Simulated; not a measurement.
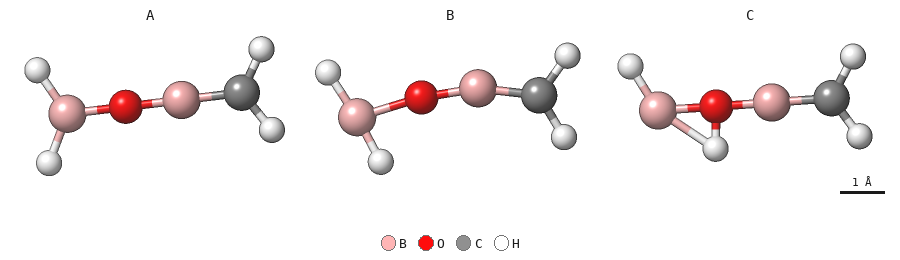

3 geometries from one relaxation of CH$_{4}$B$_{2}$O, in shuffled order. A ball-and-stick model, seen face on.



Computed with RKS PBE-D4/def2-SVP. Set-up: force threshold 0.03 eV/Å; at most 250 steps.

Question: Order the frames from highest to lowest energy.

Answer: C, B, A. They are steps 0, 5, 12, at +153.8 kcal/mol, +44.9 kcal/mol relative to the last. Over 12 geometry steps the energy falls by 153.8 kcal/mol. The largest force component goes from 4.6 to 0.006 eV/Å. An H atom moves most after the best rigid fit: 1.58 Å. By element the largest moves are H 1.58 Å, C 0.27 Å, B 0.23 Å, O 0.22 Å. Among the contacts that change: B–H 1.683 → 3.399 Å, H–O 0.970 → 2.203 Å, B–H 1.592 → 1.214 Å, B–H 1.194 → 1.215 Å. Bonds break, among them: H–O (0.97 → 2.20 Å).

Cost: the run behind this (8 atoms in its input) took 6.5 s (wall time) on 2 threads of Intel Xeon 6975P-C. The host was shared, so the time is rough. The program was a development build.
